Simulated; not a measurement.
# Distances in amorphous Ge₃Se₇

Amorphous Ge₃Se₇ at 4.70 g/cm³. 80 atoms were held at 1500 K for 1.05 ps with the machine-learned potential MACE-MP-0b2 and cooled to 300 K within 4 ps, a quench that leaves the atoms little time to order. After that cell and atoms were relaxed with PBE+D3(BJ), which took the density from 4.30 to 4.70 g/cm³. g(r) compares the number of pairs at each distance with that of a uniform spread of atoms; distances are smeared by 0.09 Å.

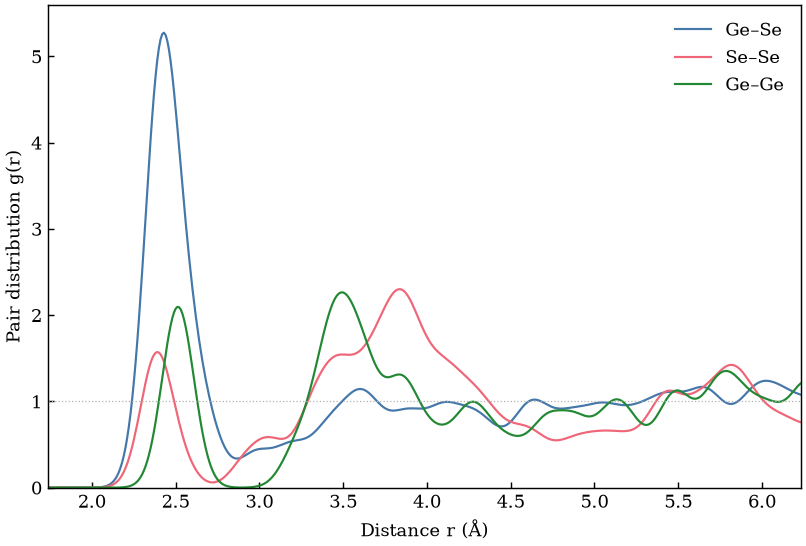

g(r) of Ge–Se peaks at 2.4 Å. Counted to 2.9 Å, a Ge atom has 3.2 Se neighbours on average, and 0.1 Å more makes that 3.4. The curves end at 6.2 Å, half the width of the periodic box.

Values given without a source come from calculations.

Measured cost: 20 min on 4 threads of Arm Neoverse V2, shared host (cell relaxation, PBE+D3(BJ), Ge3Se7, 80 atoms, k-mesh 1×1×1, cutoff 420 eV).
